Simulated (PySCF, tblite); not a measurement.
# C3H8F4SeSi2: geometry, infrared bands and NMR shifts

Aim: predict the infrared bands and NMR shifts of C3H8F4SeSi2 (`CC[Si@@H]([Se][SiH2]F)C(F)(F)F`).

Programs: tblite 0.8.0 and PySCF 2.14.0, with density-fitted response routines of our own. Each step states its level of theory. These are calculated values for one molecule in the gas phase, unless marked as measured. Atoms are numbered from 0 throughout.

## (1) The molecule as given

18 atoms, charge 0, multiplicity 1; geometry from: force field or distance geometry start.

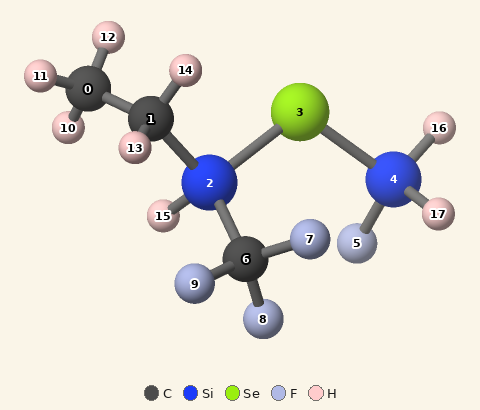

The starting geometry (carbon dark grey, silicon blue, selenium green, fluorine light blue, hydrogen pink), atoms numbered; sticks join atoms by distance.

## (2) Relaxing the molecule with GFN2-xTB

What the job is given:

```
{"job": {"kind": "relax", "xc": "GFN2-xTB", "basis": "xTB"}, "charge": 0, "multiplicity": 1}
C     -2.888000     0.424100    -0.277700
C     -1.871400    -0.454700     0.368700
Si    -0.152600    -0.163700    -0.340900
Se     0.822600     1.405400     0.983800
Si     3.059800     1.564600     0.660500
F      3.342200     1.736800    -0.999900
C      0.811800    -1.744600    -0.412200
F      1.443500    -2.013400     0.803700
F      1.817900    -1.663800    -1.361000
F      0.017300    -2.836900    -0.754300
H     -2.648500     0.641700    -1.330900
H     -3.894500    -0.061600    -0.269400
H     -2.912700     1.378400     0.308700
H     -2.091700    -1.531800     0.310100
H     -1.851300    -0.173200     1.453700
H     -0.288300     0.311900    -1.726400
H      3.498800     2.796600     1.362200
H      3.776400     0.390700     1.209500
```

Started as:

```sh
OMP_NUM_THREADS=1 python probes_run.py task.json out
```

One launch serves the whole session: the jobs run in the order shown.

What it wrote:

```text
step      E/eV     max force
  0    -984.11290    2.654
  1    -984.43582    1.266
  2    -984.51721    0.799
  3    -984.55893    0.654
  4    -984.58559    0.416
  5    -984.59997    0.359
  6    -984.61872    0.425
  7    -984.63011    0.270
  8    -984.63996    0.236
  9    -984.64693    0.181
 10    -984.65274    0.238
 11    -984.65798    0.180
 12    -984.66272    0.226
 13    -984.66742    0.233
 14    -984.67234    0.189
 15    -984.67747    0.198
 16    -984.68351    0.256
 17    -984.69141    0.325
 18    -984.70078    0.290
 19    -984.70955    0.229
 20    -984.71674    0.184
 21    -984.72279    0.201
 22    -984.72779    0.208
 23    -984.73173    0.147
 24    -984.73535    0.156
 25    -984.73958    0.171
 26    -984.74507    0.241
 27    -984.75144    0.241
 28    -984.75684    0.166
 29    -984.76048    0.129
 30    -984.76367    0.156
 31    -984.76653    0.237
 32    -984.76965    0.186
 33    -984.77215    0.124
 34    -984.77363    0.104
 35    -984.77495    0.095
 36    -984.77629    0.113
 37    -984.77728    0.083
 38    -984.77812    0.073
 39    -984.77893    0.077
 40    -984.77986    0.085
 41    -984.78087    0.094
 42    -984.78173    0.065
 43    -984.78231    0.053
 44    -984.78276    0.048
 45    -984.78323    0.064
 46    -984.78380    0.068
 47    -984.78443    0.065
 48    -984.78507    0.062
 49    -984.78570    0.070
 50    -984.78636    0.075
 51    -984.78705    0.062
 52    -984.78772    0.075
 53    -984.78839    0.097
 54    -984.78919    0.105
 55    -984.79021    0.094
 56    -984.79132    0.085
 57    -984.79225    0.072
 58    -984.79291    0.067
 59    -984.79340    0.049
 60    -984.79384    0.054
 61    -984.79421    0.048
 62    -984.79453    0.048
 63    -984.79491    0.052
 64    -984.79538    0.058
 65    -984.79586    0.053
 66    -984.79623    0.039
 67    -984.79649    0.037
 68    -984.79679    0.046
 69    -984.79727    0.070
 70    -984.79800    0.075
 71    -984.79887    0.070
 72    -984.79970    0.069
 73    -984.80049    0.072
 74    -984.80136    0.073
 75    -984.80233    0.072
 76    -984.80323    0.054
 77    -984.80387    0.063
 78    -984.80444    0.073
 79    -984.80512    0.068
 80    -984.80677    0.086
 81    -984.80788    0.082
 82    -984.80942    0.072
 83    -984.81025    0.063
 84    -984.81087    0.077
 85    -984.81142    0.053
 86    -984.81192    0.042
 87    -984.81232    0.058
 88    -984.81261    0.047
 89    -984.81299    0.050
 90    -984.81354    0.038
 91    -984.81388    0.041
 92    -984.81424    0.054
 93    -984.81453    0.051
 94    -984.81480    0.034
 95    -984.81506    0.035
 96    -984.81539    0.053
 97    -984.81578    0.046
 98    -984.81612    0.043
 99    -984.81636    0.038
100    -984.81657    0.040
101    -984.81682    0.051
102    -984.81712    0.056
103    -984.81740    0.037
104    -984.81760    0.026
105    -984.81771    0.021
106    -984.81778    0.017
107    -984.81784    0.014
108    -984.81789    0.019
109    -984.81794    0.015
110    -984.81800    0.019
111    -984.81806    0.023
112    -984.81814    0.024
113    -984.81821    0.022
114    -984.81829    0.022
115    -984.81834    0.021
116    -984.81838    0.014
117    -984.81840    0.011
118    -984.81844    0.015
119    -984.81847    0.015
120    -984.81851    0.013
121    -984.81853    0.009
```

Step by step: (not every step is listed)

| step | energy from step 0 (eV) | largest force (eV/Å) |
| --- | --- | --- |
| 0 | 0.0000 | 2.6536 |
| 1 | -0.3229 | 1.2660 |
| 2 | -0.4043 | 0.7985 |
| 3 | -0.4460 | 0.6544 |
| 4 | -0.4727 | 0.4156 |
| 5 | -0.4871 | 0.3590 |
| 6 | -0.5058 | 0.4253 |
| 7 | -0.5172 | 0.2696 |
| 8 | -0.5271 | 0.2362 |
| 18 | -0.5879 | 0.2897 |
| 28 | -0.6439 | 0.1658 |
| 38 | -0.6652 | 0.0730 |
| 48 | -0.6722 | 0.0615 |
| 58 | -0.6800 | 0.0672 |
| 68 | -0.6839 | 0.0461 |
| 78 | -0.6915 | 0.0734 |
| 88 | -0.6997 | 0.0470 |
| 98 | -0.7032 | 0.0429 |
| 108 | -0.7050 | 0.0194 |
| 116 | -0.7055 | 0.0141 |
| 117 | -0.7055 | 0.0108 |
| 118 | -0.7055 | 0.0153 |
| 119 | -0.7056 | 0.0150 |
| 120 | -0.7056 | 0.0132 |
| 121 | -0.7056 | 0.0092 |

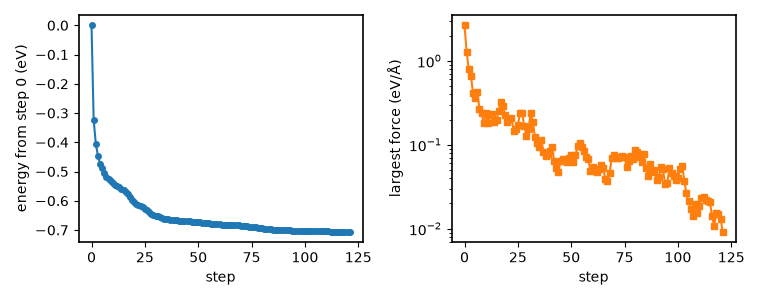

Energy and largest force along the relaxation.

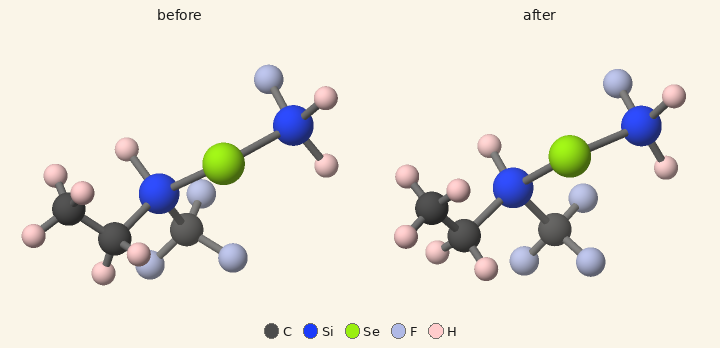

Before and after, at one scale.

Close pairs (by a distance rule), those that changed most:

```
   bond  before (Å)  after (Å)  change (Å)
 Si2–C6       1.853      1.949      +0.095
 Si4–F5       1.693      1.602      -0.091
  C6–F9       1.393      1.344      -0.049
  C6–F7       1.396      1.349      -0.048
Si4–H16       1.484      1.447      -0.037
  C6–F8       1.385      1.349      -0.036
Si4–H17       1.481      1.446      -0.035
  C0–C1       1.491      1.524      +0.033
```

The end geometry stands in the next job.

## (3) Infrared spectrum with GFN2-xTB

What the job is given:

```
{"job": {"kind": "ir", "xc": "GFN2-xTB", "basis": "xTB"}, "charge": 0, "multiplicity": 1}
C     -2.862367     0.579606    -0.041017
C     -1.896877    -0.594203     0.068900
Si    -0.149364    -0.117963    -0.490893
Se     0.599531     1.577704     0.817764
Si     2.877001     1.498621     0.544094
F      3.138732     1.621195    -1.031584
C      0.988405    -1.667137    -0.170400
F      1.256627    -1.866609     1.136196
F      2.187569    -1.548452    -0.777588
F      0.449517    -2.811585    -0.625329
H     -2.973490     0.890779    -1.076325
H     -3.842493     0.308943     0.344338
H     -2.489980     1.428035     0.530728
H     -2.265553    -1.431738    -0.525070
H     -1.863223    -0.931711     1.108110
H      0.016820     0.127675    -1.925013
H      3.382008     2.712761     1.149122
H      3.438378     0.230397     0.952311
```

What it wrote:

```text
mode    cm-1     km/mol
  1      19.7      2.45
  2      22.7      0.40
  3      33.4      0.72
  4      59.2      0.84
  5      78.2      3.97
  6      84.4      2.95
  7     106.2      5.59
  8     122.7      2.62
  9     171.4     10.34
 10     207.5      0.53
 11     222.7      1.78
 12     244.3      6.34
 13     265.1      5.57
 14     347.9     76.82
 15     363.5     39.26
 16     432.8     55.67
 17     460.1      3.98
 18     461.6     23.68
 19     493.5     71.03
 20     545.5     30.29
 21     567.4    198.80
 22     649.9     62.30
 23     662.4     83.46
 24     687.9    279.05
 25     725.1     52.86
 26     733.8    433.23
 27     736.8     37.78
 28     835.6    196.51
 29     975.4     16.60
 30    1019.0     56.49
 31    1022.5    144.07
 32    1032.9    193.85
 33    1076.1     25.46
 34    1139.5     89.42
 35    1223.5      4.68
 36    1273.1      5.49
 37    1418.7      4.19
 38    1447.1      5.19
 39    1500.7      3.62
 40    1503.1      5.23
 41    2254.5    237.71
 42    2388.7    155.03
 43    2404.0    173.77
 44    2955.8     22.52
 45    2979.2     10.76
 46    3022.1     38.31
 47    3036.7     27.21
 48    3046.0     22.92
```

Which atoms move in the most intense modes:

| cm⁻¹ | km/mol | atoms |
| --- | --- | --- |
| 567 | 198.8 | H15 88 % |
| 688 | 279.1 | H16 46 %, H17 41 % |
| 734 | 433.2 | H17 34 %, H16 31 % |
| 836 | 196.5 | F5 59 %, Si4 40 % |
| 1033 | 193.8 | C6 70 %, F9 17 % |
| 2254 | 237.7 | H15 97 % |
| 2389 | 155.0 | H16 97 % |
| 2404 | 173.8 | H17 96 % |

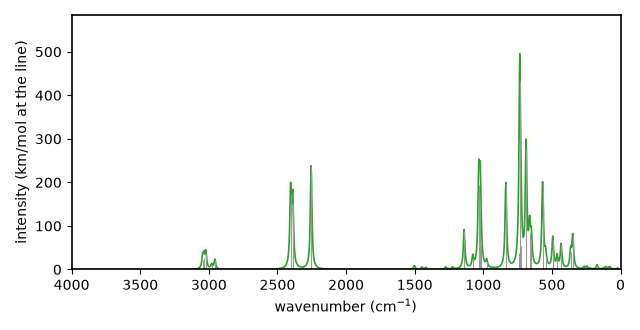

The infrared spectrum from these modes, unscaled. Lines are broadened to a width of 14 cm⁻¹ (Lorentzian).

## (4) Nuclear shieldings: PBE0/pcSseg-1

Settings changed since step 3:

```diff
@@ -1,2 +1,2 @@
-{"job": {"kind": "ir", "xc": "GFN2-xTB", "basis": "xTB"}, "charge": 0, "multiplicity": 1}
+{"job": {"kind": "nmr", "xc": "PBE0", "basis": "pcSseg-1"}, "charge": 0, "multiplicity": 1}
 C     -2.862367     0.579606    -0.041017
```

Method: GIAO PBE0/pcSseg-1 NMR shielding, non-relativistic, gas phase.

What it wrote:

```text
coarse grid: 76672 points
cycle   1  E = -3497.6146318103  dE =  8.994e-02  |g| = 1.201e+00  |ddm| = 3.937e+00
cycle   2  E = -3497.4069254623  dE =  2.077e-01  |g| = 1.599e+00  |ddm| = 1.527e+00
cycle   3  E = -3497.8017438627  dE = -3.948e-01  |g| = 1.777e-01  |ddm| = 1.004e+00
cycle   4  E = -3497.8055516886  dE = -3.808e-03  |g| = 4.463e-02  |ddm| = 1.180e-01
cycle   5  E = -3497.8057726339  dE = -2.209e-04  |g| = 1.535e-02  |ddm| = 3.883e-02
cycle   6  E = -3497.8058208438  dE = -4.821e-05  |g| = 2.822e-03  |ddm| = 1.285e-02
cycle   7  E = -3497.8058216844  dE = -8.405e-07  |g| = 9.500e-04  |ddm| = 2.563e-03
final grid: 159944 points
cycle   8  E = -3497.8058296171  dE =  5.089e-08  |g| = 1.298e-03  |ddm| = 2.284e-03
cycle   9  E = -3497.8058293762  dE =  2.409e-07  |g| = 1.779e-03  |ddm| = 2.301e-03
cycle  10  E = -3497.8058299228  dE = -5.466e-07  |g| = 1.118e-04  |ddm| = 1.275e-03
cycle  11  E = -3497.8058299254  dE = -2.550e-09  |g| = 1.539e-05  |ddm| = 1.005e-04
cycle  12  E = -3497.8058299254  dE = -3.365e-11  |g| = 3.683e-06  |ddm| = 1.417e-05
converged SCF energy = -3497.8058299254

GIAO shielding tensors (ppm)
atom      isotropic    diamagn.    paramagn.     s11        s22        s33       span
  0 C      177.948     246.547     -68.599    172.683    173.641    187.521     14.838
  1 C      176.755     255.141     -78.385    172.295    176.944    181.027      8.732
  2 Si     351.625     881.718    -530.093    320.044    347.773    387.057     67.013
  3 Se    2228.329    3007.623    -779.294   1870.973   2317.656   2496.357    625.384
  4 Si     334.240     877.764    -543.524    282.288    330.263    390.169    107.881
  5 F      362.503     469.105    -106.603    320.715    346.130    420.662     99.947
  6 C       48.477     253.875    -205.399     43.174     47.306     54.949     11.775
  7 F      247.165     476.378    -229.214    150.758    264.670    326.066    175.308
  8 F      240.245     475.319    -235.074    143.249    255.279    322.206    178.957
  9 F      249.768     474.123    -224.355    156.157    262.653    330.494    174.336
 10 H       30.754      29.112       1.642     26.313     28.365     37.584     11.272
 11 H       30.208      27.225       2.983     24.776     27.095     38.753     13.976
 12 H       30.560      30.448       0.112     23.832     32.768     35.080     11.248
 13 H       30.343      31.213      -0.869     24.189     29.514     37.327     13.138
 14 H       30.455      32.745      -2.289     26.019     29.696     35.651      9.631
 15 H       26.520      30.204      -3.685     23.268     24.212     32.079      8.812
 16 H       25.897      27.290      -1.394     21.390     23.548     32.752     11.362
 17 H       25.623      28.882      -3.259     21.965     24.410     30.494      8.529
```

Run time: 2.2 min. Hardware: 1 thread of Arm Neoverse N1, shared host; peak memory 1.2 GiB.

The references, computed at this level on geometries of the same kind, shield at (ppm): ¹H TMS 31.72, ¹³C TMS 186.9, ²⁹Si TMS 349.2, ¹⁹F CFCl3 170.9, ⁷⁷Se Me2Se 1758. Their shielding less the atom's gives the shift. The references are single molecules in the gas phase, so shifts against H2O, NH3, PH3, H3PO4 or CFCl3 are not on the usual liquid scales and can be off by tens of ppm. Atoms listed in one row are averaged.

| atoms | environment | σ (ppm) | δ (ppm) |
| --- | --- | --- | --- |
| C6 | CF3 carbon | 48.5 | 138.4 |
| C1 | sp3 CH2 bonded to Si | 176.8 | 10.2 |
| C0 | methyl carbon | 177.9 | 9.0 |
| H17 | hydrogen on a silicon bonded to F, Se | 25.62 | 6.09 |
| H16 | hydrogen on a silicon bonded to F, Se | 25.90 | 5.82 |
| H15 | hydrogen on a silicon bonded to 2 C, Se | 26.52 | 5.20 |
| H13 | hydrogen on an sp3 CH2 bonded to Si | 30.34 | 1.37 |
| H14 | hydrogen on an sp3 CH2 bonded to Si | 30.46 | 1.26 |
| H10, H11, H12 | hydrogen on a methyl carbon | 30.51 | 1.21 |
| Si4 | silicon bonded to F, Se, 2 H | 334.2 | 14.9 |
| Si2 | silicon bonded to 2 C, Se, H | 351.6 | -2.5 |
| Se3 | selenium bonded to 2 Si | 2228 | -470 |
| F7, F8, F9 | fluorine of a CF3 group | 245.7 | -74.8 |
| F5 | fluorine bonded to Si | 362.5 | -191.6 |

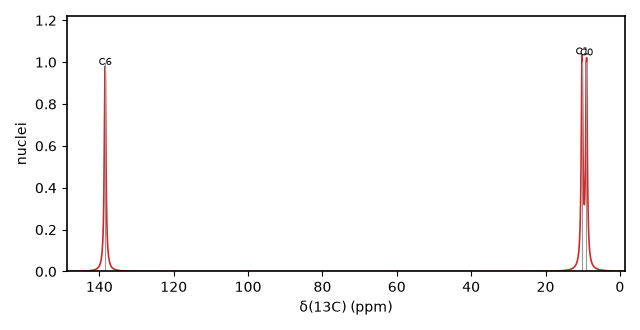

¹³C lines at the computed shifts, without couplings. Lines are broadened to a width of 0.52 ppm (Lorentzian).

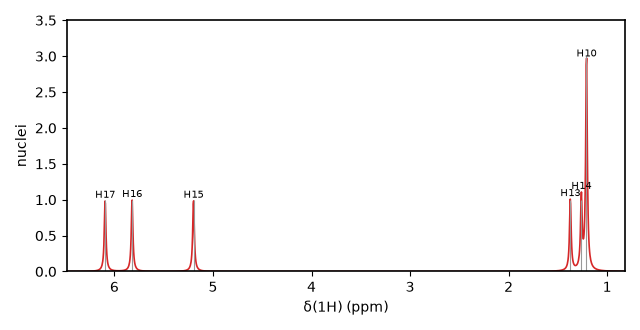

¹H lines at the computed shifts, without couplings. Lines are broadened to a width of 0.02 ppm (Lorentzian).

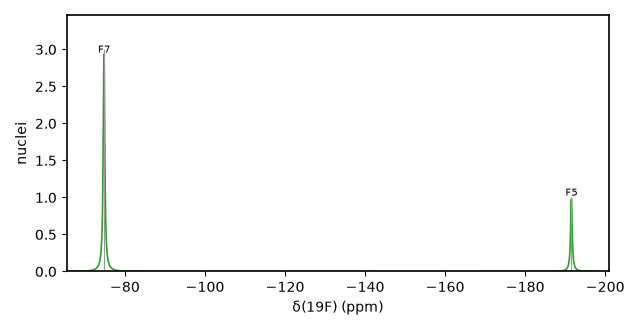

¹⁹F lines at the computed shifts, without couplings. Lines are broadened to a width of 0.47 ppm (Lorentzian).

Charges from the same density, by scheme (e):

```csv
atoms,Mulliken,IAO,Hirshfeld,ESP fit
C0,-0.30,-0.41,-0.12,-0.37
C1,-0.58,-0.53,-0.15,0.28
Si2,0.81,0.75,0.31,-0.07
Se3,-0.66,-0.35,-0.12,-0.27
Si4,0.93,0.97,0.39,0.56
F5,-0.42,-0.53,-0.20,-0.28
C6,0.52,0.55,0.16,0.40
"F7, F8, F9",-0.27,-0.28,-0.10,-0.17
```

Hirshfeld charges:

C0 -0.12; C1 -0.15; Si2 0.31; Se3 -0.12; Si4 0.39; F5 -0.20; C6 0.16; F7 -0.10; F8 -0.09; F9 -0.10; H10 0.04; H11 0.05; H12 0.03; H13 0.05; H14 0.05; H15 -0.06; H16 -0.06; H17 -0.07

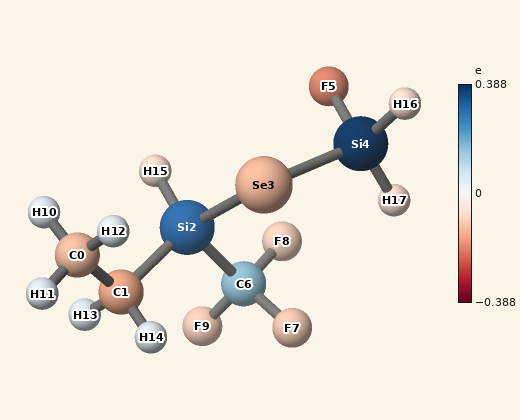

Hirshfeld charges, as colours on the atoms.

Mayer bond orders: C0–C1 1.05, C1–Si2 0.95, Si2–Se3 0.93, Se3–Si4 0.91, Si4–F5 0.93, Si2–C6 0.78, C6–F7 0.95, C6–F8 0.95, C6–F9 0.97.

The fields below are evaluated on a grid from the run's orbitals.

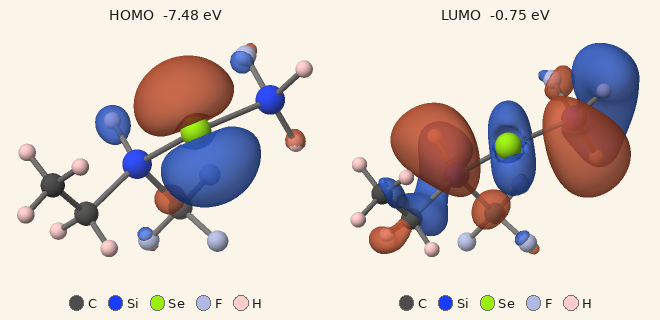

Frontier orbitals at PBE0/pcSseg-1; each surface holds 70 % of the orbital's density, blue and red mark the sign.

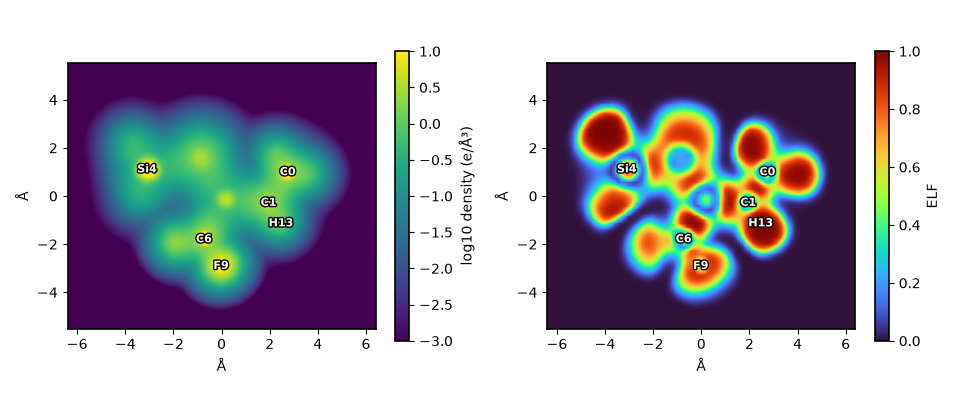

Density (left) and ELF (right) in a plane through or near 6 of the atoms.

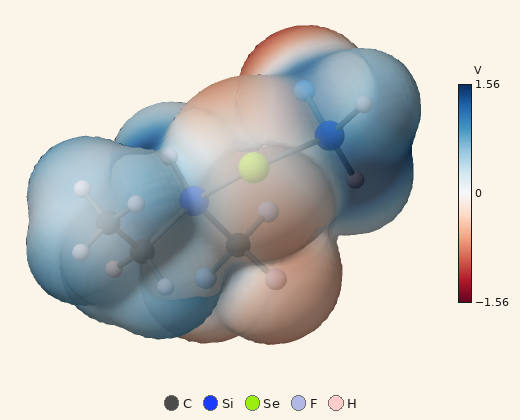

Electrostatic potential on the surface of density 0.002 e/bohr³; red is low, blue high. It runs from -0.97 V near F5 to 1.56 V near H16.

## (5) Results

| quantity | value |
| --- | --- |
| strongest single infrared mode (GFN2-xTB) | 734 cm⁻¹, 433 km/mol |
| zero-point energy (GFN2-xTB) | 67.3 kcal/mol |
| ¹³C shifts against TMS (PBE0/pcSseg-1) | 138.4, 10.2, 9.0 ppm |
| ¹H shifts against TMS (PBE0/pcSseg-1, means over atoms taken as alike) | 6.09, 5.82, 5.20, 1.37, 1.26, 1.21 ppm |
| ²⁹Si shifts against TMS (PBE0/pcSseg-1) | 14.9, -2.5 ppm |
| ⁷⁷Se shifts against Me2Se (PBE0/pcSseg-1) | -470 ppm |
| ¹⁹F shifts against CFCl3 (PBE0/pcSseg-1, means over atoms taken as alike) | -74.8, -191.6 ppm |
| surface potential, least and greatest | -0.97 V and 1.56 V |

**Reading.** Relaxing lowered the energy by 0.706 eV in 121 steps; the close pair that moved most is Si2–C6, from 1.853 to 1.949 Å. No mode is imaginary among the 48: a minimum at this level. GFN2-xTB is a fitted tight-binding method: band positions and strengths are rough. Its intensities can rank the bands wrongly. At PBE0/pcSseg-1: Shielding is most anisotropic at Se3 (span 625 ppm, paramagnetic term -779 ppm). At PBE0/pcSseg-1, counted by nearest atom on the grid, the HOMO lies on Se3 80 %, the LUMO on Si4 19 %; Si2 15 %. Spin-orbit coupling is left out, which matters for shieldings and couplings at and beside the heavy atoms.
